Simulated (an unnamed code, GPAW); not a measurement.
# Work function of a 9-layer slab of W(100) at several levels, part 2 of 4

Aim: the work function of both faces of a 9-layer slab of W(100), and its spread over functionals and bases.

GPAW 26.7.0 and the unnamed code; unnamed-code plane waves; slab in vacuum with a dipole correction, relaxation (the session's first sound run).

So far: The starting structure; Relaxing the atoms.

**2. Relaxing the atoms (continued)**

The electrostatic potential energy of an electron (with the applied field's), less the Fermi level, planar mean oscillates, so the rows of the table below give means over windows of 1.64 Å about each position, cut where the curve ends. Its maxima inside the range that stand out by 2 % of the span (Å: eV): 8.8: -9.08, 10.4: -9.77, 11.9: -9.57, 13.6: -9.30, 15.2: -9.30, 16.7: -9.44, 18.3: -8.60, 19.8: -12.0. Its minima: 8.1: -14.8, 9.5: -15.3, 11.2: -15.4, 12.7: -15.3, 14.3: -15.4, 16.0: -15.3, 17.5: -15.2, 19.2: -15.5, 20.6: -15.1.

Table of electrostatic potential energy of an electron (with the applied field's), less the Fermi level, planar mean by z; means over each step:

```
z (Å)  electrostatic potential energy of an electron (with the applied field's), less the Fermi level, planar mean (eV)
 0.82                                                                                                              4.21
 2.46                                                                                                              4.22
 4.10                                                                                                              4.21
 5.74                                                                                                              3.74
 7.38                                                                                                             -6.69
 9.02                                                                                                             -12.4
10.66                                                                                                             -12.7
12.30                                                                                                             -12.6
13.94                                                                                                             -12.5
15.58                                                                                                             -12.4
17.22                                                                                                             -12.4
18.86                                                                                                             -12.4
20.50                                                                                                             -12.3
22.14                                                                                                              1.83
23.78                                                                                                              4.08
25.42                                                                                                              4.14
27.06                                                                                                              4.14
```

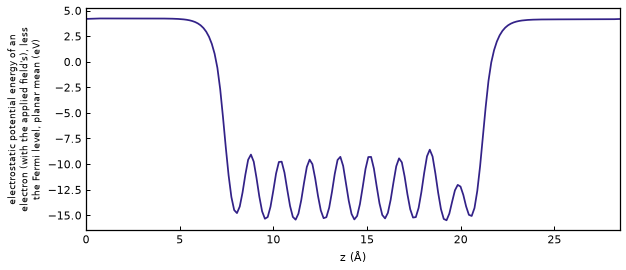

Electrostatic potential energy of an electron (with the applied field's), less the Fermi level, planar mean against z.

The valence density, planar mean oscillates, so the rows of the table below give means over windows of 1.57 Å about each position, cut where the curve ends. Its maxima inside the range that stand out by 2 % of the span (Å: e/Å³): 8.1: 1.09, 9.5: 1.10, 11.2: 1.11, 12.7: 1.11, 14.3: 1.11, 16.0: 1.11, 17.5: 1.10, 19.2: 1.12, 20.6: 1.11. Its minima: 8.8: 0.590, 10.4: 0.595, 11.9: 0.580, 13.6: 0.566, 15.1: 0.574, 16.7: 0.579, 18.3: 0.522, 19.8: 0.759.

Valence density, planar mean against z; means over each step:

```
z (Å)  valence density, planar mean (e/Å³)
 2.35                               6.7e-6
 3.92                               2.3e-4
 5.49                              0.00731
 7.06                                0.342
 8.63                                0.880
10.20                                0.884
11.77                                0.886
13.34                                0.875
14.91                                0.870
16.48                                0.883
18.05                                0.851
19.62                                0.976
21.19                                0.567
22.76                               0.0148
24.33                               4.6e-4
25.90                               1.4e-5
```

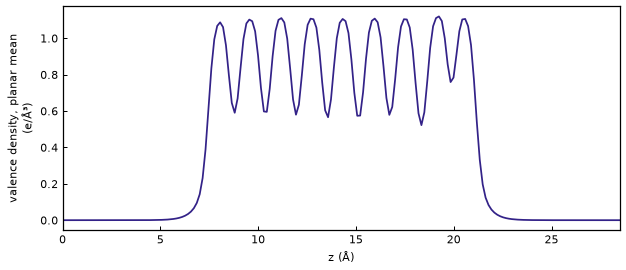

Valence density, planar mean against z.

The relaxation lowered the energy of the cell by 0.132 eV.

**3. Plane waves, PBE**

With the geometry fixed, the planar mean of the potential gives the vacuum level on each side.

This step: GPAW, PAW setups; slab in vacuum (GPAW 26.7.0).

The input, run.py:

```python
import json
import numpy as np
from ase import Atoms
from gpaw import GPAW, PW

slab = Atoms(
    ['W', 'W', 'W', 'W', 'W', 'W', 'W', 'W', 'W'],
    positions=[
        [0.00000, 0.00000, 8.00000],
        [1.58000, 1.58000, 9.58000],
        [0.00000, 0.00000, 11.16000],
        [1.58000, 1.58000, 12.74000],
        [-0.00000, 0.00000, 14.33804],
        [1.58000, 1.58000, 15.94186],
        [0.00000, 0.00000, 17.52567],
        [1.58000, 1.58000, 19.16633],
        [-0.00000, 0.00000, 20.59127]],
    cell=[[3.16, 0.0, 0.0], [0.0, 3.16, 0.0], [0.0, 0.0, 28.64]],
    pbc=[True, True, False])

slab.calc = GPAW(mode=PW(400), xc='PBE', kpts={'size': (10, 10, 1), 'gamma': True},
                 occupations={'name': 'fermi-dirac', 'width': 0.1}, nbands='140%',
                 convergence={'density': 1e-05}, maxiter=200,
                 poissonsolver={'dipolelayer': 'xy'},
                 symmetry={'tolerance': 1e-3}, txt='slab.txt')
result = {}
energy = slab.get_potential_energy()
fermi = slab.calc.get_fermi_level()
v = slab.calc.get_electrostatic_potential().mean((0, 1)) - fermi
n = slab.calc.get_pseudo_density().mean((0, 1))
L = slab.cell[2, 2]
z = np.arange(len(v)) * L / len(v)
low, high = slab.positions[:, 2].min(), slab.positions[:, 2].max()
below, above = np.interp([low - 5.8, high + 5.8], z, v)
slopes = [np.interp(x, z, np.gradient(v, z)) for x in (low - 5.8, high + 5.8)]
eps = np.array([[slab.calc.get_eigenvalues(k, s) for k in range(len(slab.calc.get_ibz_k_points()))]
                for s in range(slab.calc.get_number_of_spins())]) - fermi
top, bottom = eps[eps < 0].max(), eps[eps > 0].min()
dipole = slab.get_dipole_moment()[2]
print(f'energy {energy:.4f} eV, Fermi level {fermi:.4f} eV, dipole {dipole:.5f} e A')
print(f'potential 5.8 A off the faces, from the Fermi level: lower {below:.4f} eV, upper {above:.4f} eV')
print(f'slope of the potential there: lower {slopes[0]:.5f}, upper {slopes[1]:.5f} eV/A')
print(f'nearest levels on the mesh: {top:.4f} and {bottom:.4f} eV')
print('magnetic moment', round(slab.get_magnetic_moment(), 3))
result.update(energy=energy, fermi=fermi, dipole=dipole, below=below, above=above, slopes=slopes, edges=[top, bottom],
              z=z.tolist(), v=v.tolist(), n=n.tolist(), positions=slab.positions.tolist(),
              forces=slab.get_forces(apply_constraint=False).tolist(), moments=slab.get_magnetic_moments().tolist())
json.dump(result, open('result.json', 'w'))
```

Run with:

```console
> OMP_NUM_THREADS=1 OPENBLAS_NUM_THREADS=1 python run.py
```

Numbers of over 12 decimals in the logs are rounded to 6 here.

The log of the run:

```text
energy -98.9361 eV, Fermi level 5.2162 eV, dipole 0.00503 e A
potential 5.8 A off the faces, from the Fermi level: lower 4.2257 eV, upper 4.1392 eV
slope of the potential there: lower -0.00029, upper 0.00031 eV/A
nearest levels on the mesh: -0.0212 and 0.0170 eV
magnetic moment 0.0
```

This step gave:

```yaml
dipole_along_the_normal: 0.005025 e·Å
levels_nearest_the_fermi_level_on_the_mesh: -0.02119, 0.01705 eV from the Fermi level
upper_work_function: 4.139 eV
lower_work_function: 4.226 eV
```

The electrostatic potential energy of an electron (without an applied field's), less the Fermi level, planar mean oscillates, so the rows of the table below give means over windows of 1.59 Å about each position, cut where the curve ends. Its maxima inside the range that stand out by 2 % of the span (Å: eV): 8.8: -8.52, 10.4: -9.09, 12.0: -9.04, 13.6: -8.77, 15.2: -8.64, 16.8: -8.89, 18.4: -8.10, 19.8: -11.5. Its minima: 8.1: -19.9, 9.5: -20.6, 11.1: -20.7, 12.7: -20.6, 14.3: -20.7, 15.9: -20.5, 17.5: -20.5, 19.2: -20.8, 20.6: -20.3.

Table of electrostatic potential energy of an electron (without an applied field's), less the Fermi level, planar mean by z; means over each step:

```
z (Å)  electrostatic potential energy of an electron (without an applied field's), less the Fermi level, planar mean (eV)
 0.80                                                                                                                4.22
 2.39                                                                                                                4.23
 3.98                                                                                                                4.22
 5.57                                                                                                                3.91
 7.16                                                                                                               -5.06
 8.75                                                                                                               -14.2
10.34                                                                                                               -14.7
11.93                                                                                                               -14.6
13.52                                                                                                               -14.4
15.11                                                                                                               -14.3
16.70                                                                                                               -14.5
18.29                                                                                                               -13.9
19.88                                                                                                               -16.4
21.47                                                                                                               -4.66
23.06                                                                                                                3.85
24.65                                                                                                                4.13
26.24                                                                                                                4.14
27.83                                                                                                                4.14
```

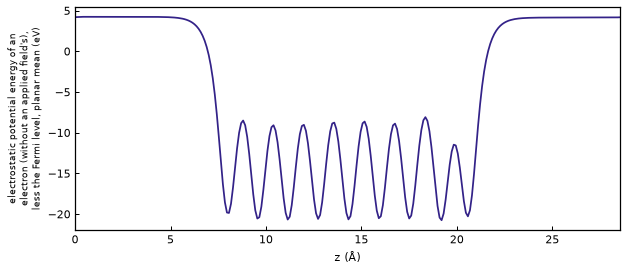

Electrostatic potential energy of an electron (without an applied field's), less the Fermi level, planar mean against z.

The pseudo valence density, planar mean oscillates, so the rows of the table below give means over windows of 1.49 Å about each position, cut where the curve ends. Its maxima inside the range that stand out by 2 % of the span (Å: e/Å³): 8.1: 1.33, 9.5: 1.36, 11.2: 1.33, 12.7: 1.37, 14.4: 1.33, 15.9: 1.36, 17.6: 1.33, 19.1: 1.35, 20.6: 1.37. Its minima: 8.7: 0.542, 10.4: 0.521, 11.9: 0.529, 13.6: 0.511, 15.1: 0.514, 16.8: 0.519, 18.2: 0.495, 19.9: 0.646.

Table of pseudo valence density, planar mean by z; means over each step:

```
z (Å)  pseudo valence density, planar mean (e/Å³)
 2.23                                      5.0e-6
 3.72                                      1.4e-4
 5.21                                     0.00387
 6.70                                       0.122
 8.19                                       0.872
 9.68                                       0.905
11.17                                       0.908
12.66                                       0.906
14.15                                       0.896
15.64                                       0.889
17.13                                       0.885
18.62                                       0.845
20.11                                       0.967
21.60                                       0.262
23.09                                     0.00702
24.58                                      2.7e-4
26.07                                      9.8e-6
```

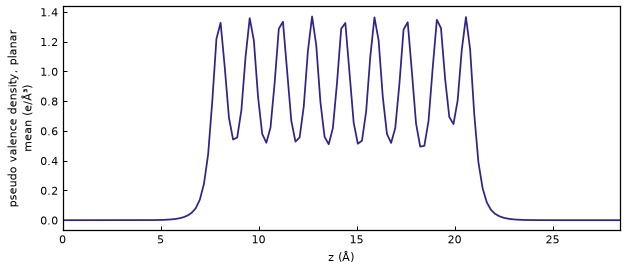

Pseudo valence density, planar mean, plotted against z.

Force by atom:

```
atom  x (eV/Å)  y (eV/Å)  z (eV/Å)  size
  W1      0.00      0.00      1.36  1.36
  W2      0.00      0.00     -1.69  1.69
  W3      0.00      0.00      0.00  0.00
  W4      0.00      0.00      0.35  0.35
  W5      0.00      0.00     -0.01  0.01
  W6      0.00      0.00      0.00  0.00
  W7      0.00      0.00      0.00  0.00
  W8      0.00      0.00     -0.01  0.01
  W9      0.00      0.00      0.00  0.00
```

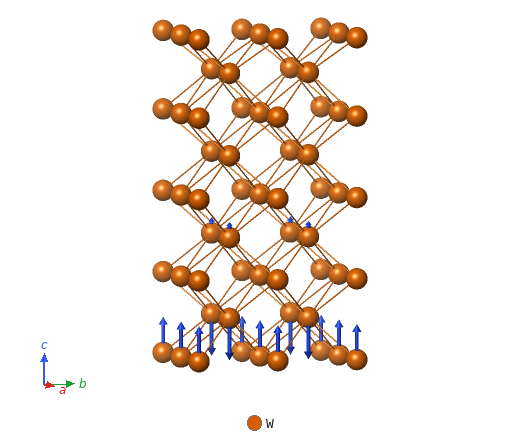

Force as arrows, the longest 1.69 eV/Å. 2×2×1 cells are drawn. Some periodic images of atoms are drawn too.

The potential is flat to 3.1e-4 eV/Å where it is read, so the vacuum is wide enough. The geometry is the other program's minimum; here the largest force on a free atom is 0.014 eV/Å.

**4. Self-consistent run: xc = "RPBE"**

The same geometry under RPBE, to see how far the functional moves the levels against the vacuum.

run.py, as its differences from that of step 3:

```diff
@@ -20,3 +20,3 @@
 
-slab.calc = GPAW(mode=PW(400), xc='PBE', kpts={'size': (10, 10, 1), 'gamma': True},
+slab.calc = GPAW(mode=PW(400), xc='RPBE', kpts={'size': (10, 10, 1), 'gamma': True},
                  occupations={'name': 'fermi-dirac', 'width': 0.1}, nbands='140%',
```

The log of the run:

```text
energy -94.2800 eV, Fermi level 5.3337 eV, dipole 0.00532 e A
potential 5.8 A off the faces, from the Fermi level: lower 4.0768 eV, upper 3.9849 eV
slope of the potential there: lower -0.00036, upper 0.00037 eV/A
nearest levels on the mesh: -0.0252 and 0.0172 eV
magnetic moment 0.0
```

This step gave:

```yaml
dipole_along_the_normal: 0.005320 e·Å
levels_nearest_the_fermi_level_on_the_mesh: -0.02524, 0.01725 eV from the Fermi level
upper_work_function: 3.985 eV
lower_work_function: 4.077 eV
```

The electrostatic potential energy of an electron (without an applied field's), less the Fermi level, planar mean oscillates, so the rows of the table below give means over windows of 1.59 Å about each position, cut where the curve ends. Its maxima inside the range that stand out by 2 % of the span (Å: eV): 8.8: -8.61, 10.4: -9.19, 12.0: -9.14, 13.6: -8.87, 15.2: -8.74, 16.8: -8.99, 18.4: -8.20, 19.8: -11.6. Its minima: 8.1: -19.9, 9.5: -20.6, 11.1: -20.8, 12.7: -20.7, 14.3: -20.7, 15.9: -20.6, 17.5: -20.6, 19.2: -20.8, 20.6: -20.4.

The electrostatic potential energy of an electron (without an applied field's), less the Fermi level, planar mean by z; means over each step:

```
z (Å)  electrostatic potential energy of an electron (without an applied field's), less the Fermi level, planar mean (eV)
 0.80                                                                                                                4.07
 2.39                                                                                                                4.08
 3.98                                                                                                                4.07
 5.57                                                                                                                3.75
 7.16                                                                                                               -5.17
 8.75                                                                                                               -14.3
10.34                                                                                                               -14.8
11.93                                                                                                               -14.7
13.52                                                                                                               -14.5
15.11                                                                                                               -14.4
16.70                                                                                                               -14.6
18.29                                                                                                               -14.0
19.88                                                                                                               -16.5
21.47                                                                                                               -4.77
23.06                                                                                                                3.69
24.65                                                                                                                3.98
26.24                                                                                                                3.98
27.83                                                                                                                3.99
```

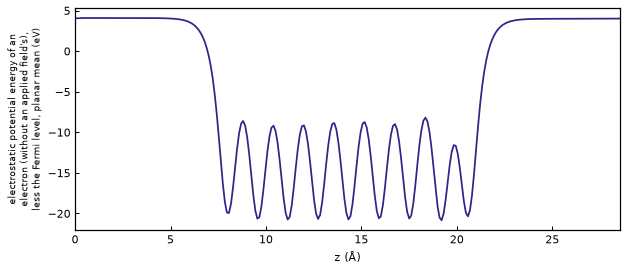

Electrostatic potential energy of an electron (without an applied field's), less the Fermi level, planar mean, plotted against z.

The pseudo valence density, planar mean oscillates, so the rows of the table below give means over windows of 1.49 Å about each position, cut where the curve ends. Its maxima inside the range that stand out by 2 % of the span (Å: e/Å³): 8.1: 1.33, 9.5: 1.36, 11.2: 1.34, 12.7: 1.37, 14.4: 1.33, 15.9: 1.37, 17.6: 1.33, 19.1: 1.35, 20.6: 1.37. Its minima: 8.7: 0.542, 10.4: 0.520, 11.9: 0.528, 13.6: 0.510, 15.1: 0.513, 16.8: 0.519, 18.2: 0.494, 19.9: 0.645.

The pseudo valence density, planar mean by z; means over each step:

```
z (Å)  pseudo valence density, planar mean (e/Å³)
 2.23                                      6.1e-6
 3.72                                      1.6e-4
 5.21                                     0.00380
 6.70                                       0.122
 8.19                                       0.873
 9.68                                       0.905
11.17                                       0.908
12.66                                       0.906
14.15                                       0.896
15.64                                       0.889
17.13                                       0.885
18.62                                       0.845
20.11                                       0.967
21.60                                       0.262
23.09                                     0.00689
24.58                                      2.8e-4
26.07                                      1.2e-5
```

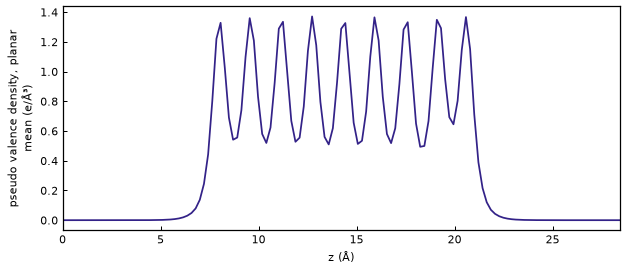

Pseudo valence density, planar mean, plotted against z.

Force by atom:

```
atom  x (eV/Å)  y (eV/Å)  z (eV/Å)  size
  W1      0.00      0.00      1.11  1.11
  W2      0.00      0.00     -1.71  1.71
  W3      0.00      0.00      0.00  0.00
  W4      0.00      0.00      0.35  0.35
  W5      0.00      0.00      0.00  0.00
  W6      0.00      0.00     -0.01  0.01
  W7      0.00      0.00      0.01  0.01
  W8      0.00      0.00     -0.04  0.04
  W9      0.00      0.00      0.29  0.29
```

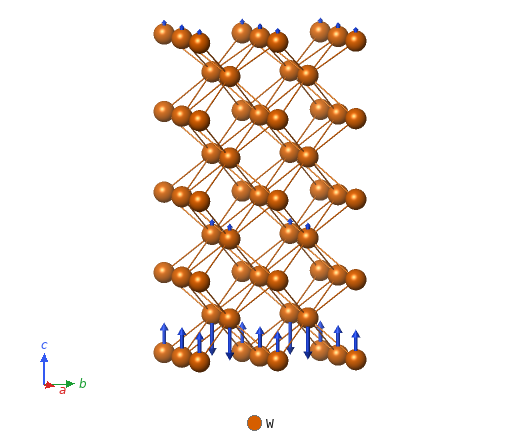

Force as arrows, the longest 1.71 eV/Å. 2×2×1 cells are drawn. Some periodic images of atoms are drawn too.

The upper face's work function is 3.985 eV, against 4.139 eV in the first plane-wave PBE run at this geometry.

(Part 2 of 4 ends here.)

[Logs are printed without paths, hosts, clocks, repeated set-up lines and the standing remarks that a program may print on its own settings, such as how far it seeks lower states.]

[Hosts, paths, dates, database ids (printed as entryN), source tags and the programs' standing remarks are cut or masked in the printed files.]
